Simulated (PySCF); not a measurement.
```xyz
22

N     1.7648   -2.4267   -1.6731
C     1.6143   -1.6666   -0.8298
C     1.4595   -0.6967    0.2103
Si    3.2043   -0.1168    0.7741
C     0.5822    0.4672   -0.2715
C    -0.8354    0.0109   -0.5839
C    -1.7289   -0.3711    0.6116
C    -2.8488    0.5075    0.0345
C    -1.8467    1.1087   -0.9622
H     0.9601   -1.1927    1.0502
H     3.8560    0.5551   -0.3478
H     2.9829    0.8147    1.8820
H     3.9629   -1.2852    1.2119
H     0.5545    1.2376    0.5038
H     1.0232    0.9106   -1.1685
H    -0.8023   -0.7839   -1.3328
H    -1.9595   -1.4291    0.7200
H    -1.3453    0.0071    1.5586
H    -3.3120    1.2078    0.7266
H    -3.6289   -0.0736   -0.4527
H    -2.1600    1.1320   -2.0035
H    -1.5073    2.1025   -0.6740
```

Geometry: GFN2-xTB.

These are results of PySCF 2.14.0, PBE0/pcSseg-1, SCF density, gas phase, non-relativistic, not measurements.

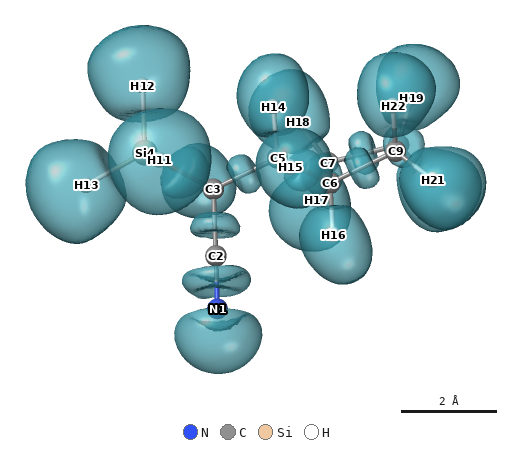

C7H13NSi. Isosurface of the electron localisation function at 0.8 (cyan), seen at a tilt. Only the valence region is drawn (cores and ρ < 0.01 e/Å³ removed).

**Identify the bonds, lone pairs and shells in this picture.**

At this value the surface marks out seven regions between bonded C–C atoms (shared pairs), one region between bonded C–N atoms (shared pairs), one region between bonded C–Si atoms (shared pairs), 13 regions around hydrogen nuclei and one lobe on N, pointing away from the bonds (lone pairs).

Values along some short contacts:
C–N (1.15 Å): the ELF peaks at about 0.85 between the atoms: a short, multiple covalent bond. C–C (1.43 Å): the ELF peaks at about 0.95 between the atoms: a covalent bond.

The PBE0/pcSseg-1 NMR shielding run behind this (22 atoms in its input) took 2.6 min (wall time) on one thread of Intel Xeon at 2.5 GHz, with a peak memory of 1.1 GiB. The host was shared with other jobs, which can slow a run.
